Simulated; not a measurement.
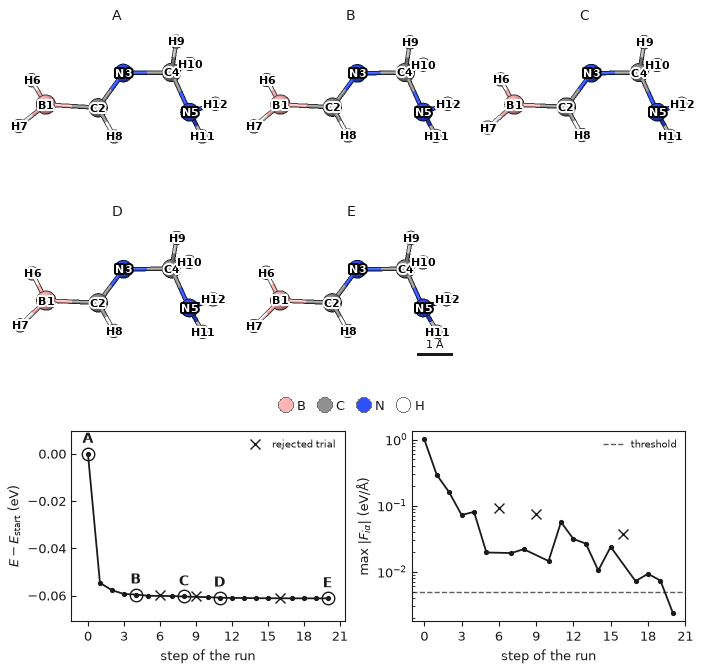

Frames of a relaxation of C$_{2}$H$_{7}$BN$_{2}$, marked on the history of the run. Style: ball-and-stick. Shown at a tilt.

The start comes from PBE-D4/def2-SVP.

Level of theory: RKS PBE0-D4/def2-TZVP. (force threshold 0.005 eV/Å; at most 150 steps)

Describe the path.

Answer. Over 17 accepted moves (20 points after the start) the energy falls by 0.061 eV. Largest force component: 1 eV/Å at the start, 0.0024 eV/Å at the end. The line search rejected the trial steps at points 6, 9, 16 of the run, counted from 0. The atom that moves furthest after the best rigid fit is H7 (0.18 Å). By element the largest moves are H 0.18 Å, C 0.04 Å, B 0.01 Å, N 0.01 Å. Near-neighbour distances that change, for instance: B1–H7 1.220 → 1.198 Å, B1–H6 1.216 → 1.194 Å, C2–H8 1.118 → 1.098 Å, C2–N3 1.298 → 1.278 Å. From step 0 to 4: H atoms move most (0.05 Å), energy −0.060 eV. From step 4 to 8: H7 moves most (0.05 Å), energy −0.001 eV. From step 8 to 11: H6 moves most (0.08 Å), energy 0.000 eV. From step 11 to 20: H6 moves most (0.03 Å), energy 0.000 eV.

Cost: the PBE0-D4/def2-TZVP relaxation behind this (12 atoms in its input) needed 68 s of wall time on 4 threads of Arm Neoverse V1. Launch command: `dft run in.yaml --threads 4 --pin off --events-out ev --progress --plain --max-ram 10444MiB`. The host was shared, and the program was a development build.
